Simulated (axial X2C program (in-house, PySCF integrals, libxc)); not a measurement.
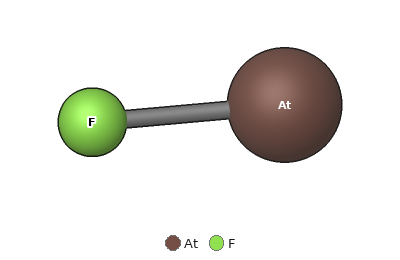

**Figure 1.** The molecule at the reference distance of 2.055 Å.

# Run report: AtF, relativistic diatomic calculation

System: AtF, single determinant with M_S = 0 and |Λ| = 0.
Method: PBE0, spin-free X2C-1e, At dyall-cv3z, F dyall-av3z (cores contracted) (axial X2C program (in-house, PySCF integrals, libxc)).

## Summary

```
                 quantity                                                                 value
                  outcome                                                             converged
           bond length rₑ                                                               1.996 Å
                       ωₑ                                                            592.1 cm⁻¹
    energy at the minimum                                                  −22973.53729 hartree
depth below the fragments                                                               2.87 eV
                 hardware  1 thread of Arm Neoverse V1, 24 GiB of memory available, shared host
                wall time                                                                 5.1 s
              peak memory                                                              0.91 GiB
```

## Input
```
{"zs": [85, 9], "q": 0, "bas": ["dyall-cv3z", "dyall-av3z"], "levels": ["PBE0", "HF", "r2SCAN"], "cc": true, "r0": 2.11, "thr": -1.0, "nmax": 90, "npts": 10, "nst": 2, "ntry": 6}
```

The line is the task of a batch: nuclear charges, charge, bases, the levels to run, a first guess of the distance and further settings. This report covers PBE0 without spin-orbit coupling. The log is that of the reference distance 2.055 Å, started from orbitals converged before.

The run was one of a batch that the task file lists, launched with:
```bash
python <driver script> task.json out
```

## Output
```
spin-free X2C-1e  PBE0
basis functions 202  fitting functions 1093  grid points 5078
iter        total energy     max residual
   1     -22973.535990889     6.43e-05
   2     -22973.535990916     5.99e-05
   3     -22973.535990922     4.40e-05
   4     -22973.535990934     9.56e-06
   5     -22973.535990934     4.42e-06
converged
one-electron -31750.17893125  Coulomb 9010.99031034  exact exchange -106.19182832  xc functional -325.14851803  nuclear repulsion 196.99297633
```

## The points of the curve

```csv
R (Å),E (hartree),"dipole (D; origin at the first atom, positive when the second is positive)",highest filled (eV),lowest empty (eV)
1.788,−22973.511650,−1.43,−7.33,−2.42
1.870,−22973.529186,−1.86,−7.50,−2.88
1.932,−22973.535389,−2.16,−7.63,−3.23
1.993,−22973.537291,−2.44,−7.74,−3.57
2.055,−22973.535991,−2.70,−7.85,−3.90
2.127,−22973.531561,−2.99,−7.97,−4.27
2.199,−22973.524949,−3.26,−8.09,−4.60
2.291,−22973.514473,−3.58,−8.22,−5.00
2.404,−22973.500115,−3.94,−8.36,−5.44
2.569,−22973.478631,−4.39,−8.53,−5.97
```

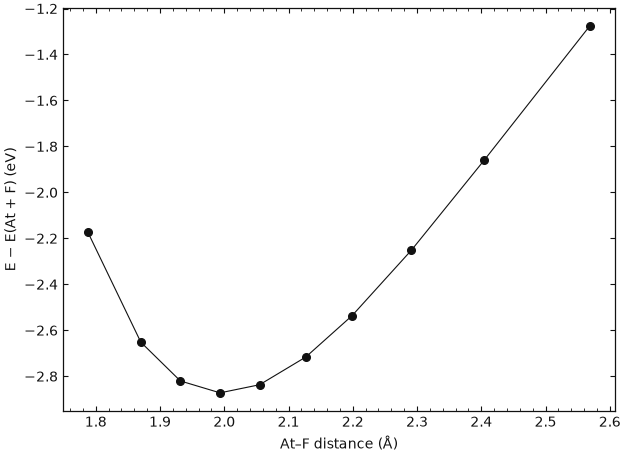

**Figure 2.** Energy at 10 bond lengths, for one set of occupations held fixed; the line joins the points. A polynomial of degree 6 through 9 points gives rₑ = 1.996 Å, ωₑ = 592.1 cm⁻¹, ωₑxₑ = 2.4 cm⁻¹ and Bₑ = 0.2429 cm⁻¹. The minimum lies 2.87 eV below At + F, each computed as one determinant at the same level.

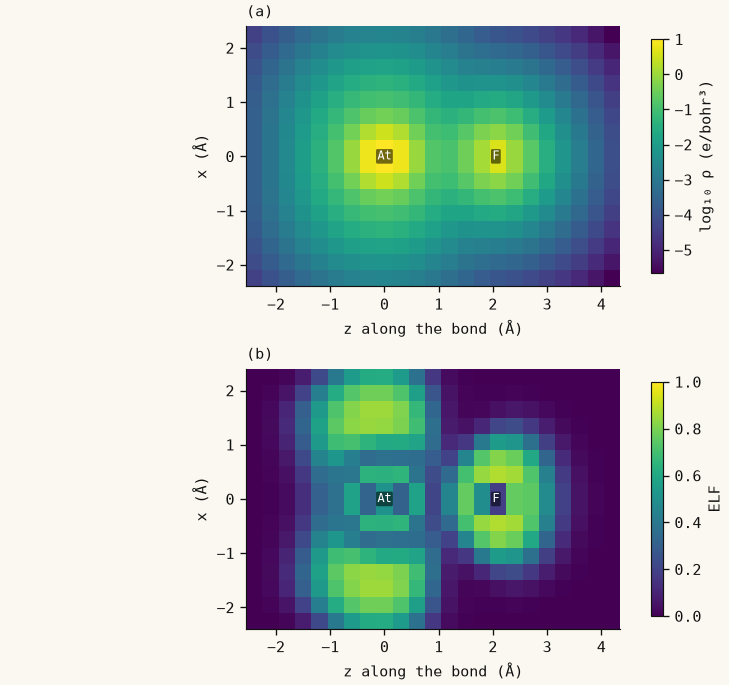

**Figure 3.** (a) electron density on a logarithmic scale; (b) electron localisation function, in a plane that holds the axis, at 2.06 Å, on points 0.3 Å apart (one half computed, the other mirrored); the structure near the nuclei is finer than these points.

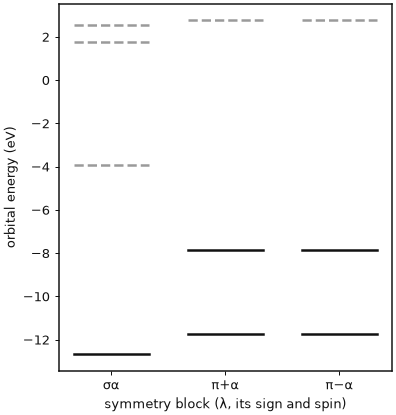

**Figure 4.** Orbital energies near the frontier at 2.06 Å, filled (solid) and empty (dashed); a label such as π−α means λ = −1 and α spin, and the β levels equal the α ones. The highest filled orbital (π−α; 88 % At p, 9 % F p) lies at −7.85 eV, the lowest empty one (σα; 64 % At p, 18 % F p) at −3.90 eV.
